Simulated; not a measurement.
# The potential across La/Ir(111)

A slab of La/Ir(111) between vacuum on both sides (PBE, 7 × 7 k-points in the plane). The curve is the electrostatic potential energy of an electron, averaged over planes parallel to the surface; zero is the Fermi level.

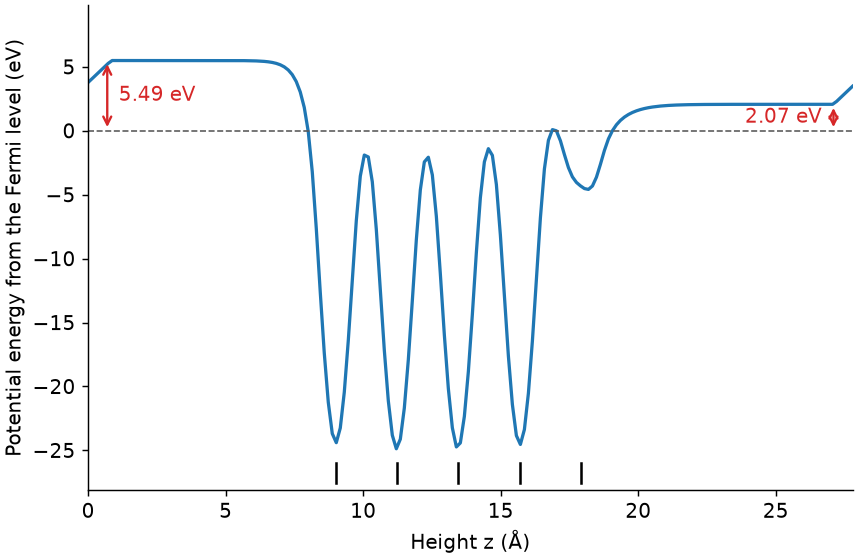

Away from the slab the potential is flat, and its height above the Fermi level is the work function: 2.07 eV on the upper face and 5.49 eV on the lower one. The difference of 3.42 eV is the step that the slab's dipole makes between its two sides. The kink at the cell's edge is the counter-step of the dipole correction. The ticks at the foot mark the five atomic layers, the adsorbate among them, 8.9 Å from the first to the last. There is one La atom to 25.5 Å² of surface. La sits on the upper face alone, in hcp hollows; whether it would rather sit elsewhere isn't told here. The lower face is bare. Near the atoms the curve depends on how their cores are smoothed; only its flat parts count here. With so few layers the work function can still change by about a tenth of an eV as the slab grows.

Values given without a source come from calculations.

The run (relaxation of atoms and DOS, PBE, LaIr16, 17 atoms, k-mesh 7×7×1, cutoff 420 eV) took 4.9 min on 4 threads of Arm Neoverse V2, shared host.
